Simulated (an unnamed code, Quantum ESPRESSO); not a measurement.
# CdS, zinc blende or diamond type, strained in the (001) plane: the gap on the mesh at a withheld member of a series

How the rows were computed: Quantum ESPRESSO 7.5, PBE, GBRV ultrasoft. The cubic cell is relaxed first; each member is held at its strain in the plane while the axis along [001] relaxes. pwcond (ikind = 0) gives the complex bands along [001] at three points across. Fixed occupations. The series steps biaxial strain in the plane.

| biaxial strain in the plane | gap on the mesh (eV) |
| --- | --- |
| -4 % | 0.935 |
| -3 % | 0.959 |
| -2 % | 0.980 |
| -1 % | 0.999 |
| 0 % | 1.017 |
| 1 % | 0.959 |
| 2 % | 0.905 |
| 3 % | 0.855 |

To predict: What is the gap on the mesh at 4 %?

**Worked estimate.** The rows at 2 % and 3 % give a slope of (0.855 − (0.905))/(3 − (2)) = −0.05, so a straight line gives 0.805 eV. A parabola through these and the row at 1 % gives 0.809 eV.

**The withheld run.** 0.807 eV. The line misses by −0.002 and the parabola by +0.002 eV. Both misses are under 5 % of the step from the nearer row.

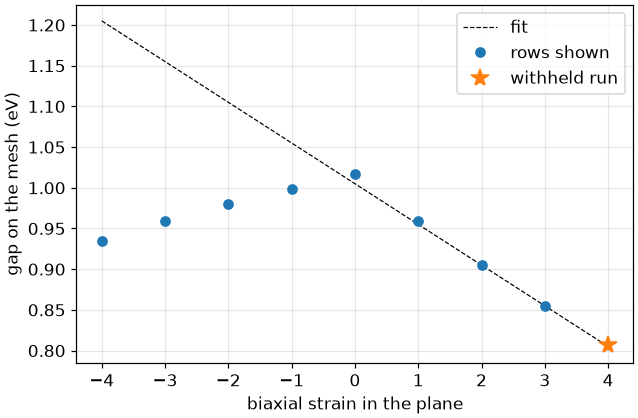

The rows shown, the fit and the withheld run.

**Limits.** Atoms keep their symmetric sites, so polar or tilted distortions are left out; semilocal gaps and decay constants are too small; no spin-orbit coupling; three points across.

Measured cost of this study's runs, whether or not they are used above (PBE, CdS, 4 atoms), all on 4 MPI ranks of Intel Xeon Platinum 8259CL at 2.50GHz (Skylake/Cascade Lake), shared host:

| program | run | k-mesh | cutoff | runs | wall time |
| --- | --- | --- | --- | --- | --- |
| Quantum ESPRESSO's pw.x | cell relaxation | 6×6×6 | 50 Ry | 9 | 94 s to 6.2 min each |
| Quantum ESPRESSO's pw.x | SCF | 6×6×6 | 40 Ry | 9 | 24 to 35 s each |
| Quantum ESPRESSO's pwcond.x | complex bands | – | – | 9 | 7.7 to 13 min each |

Each time is that of one step. Some steps read the files of earlier runs, which need not all be listed here.
